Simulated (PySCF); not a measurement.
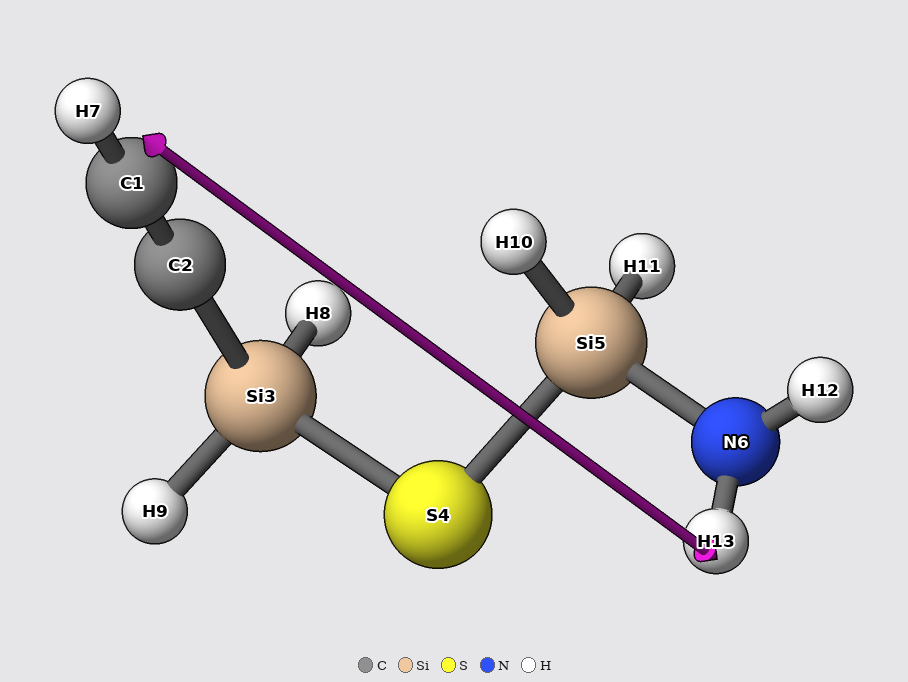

The double arrow shows the direction of the transition dipole to excited singlet state 1 (its length means nothing). The geometry was computed by an optimisation with GFN2-xTB. No frequency run is at hand to confirm it as a minimum. Method: TDDFT PBE0/def2-SVPD, vertical, gas phase, core orbitals frozen in the response (PySCF 2.14.0).

Question: Where does the transition lie, and how strong is it?

Answer: 5.48 eV (226 nm), oscillator strength 0.018, mainly HOMO → LUMO (weight 0.97); transition dipole 0.93 D.

The geometry is semi-empirical. Around Si such bond lengths and angles can be off by a tenth of an ångström or more and by several degrees, and values that hang on the shape move with them.

Timing: the TDDFT PBE0/def2-SVPD run behind this (13 atoms in its input) took 96 s of wall time on one thread of Intel Xeon at 2.5 GHz, with a peak memory of 0.78 GiB. The host was shared, so the time is rough.
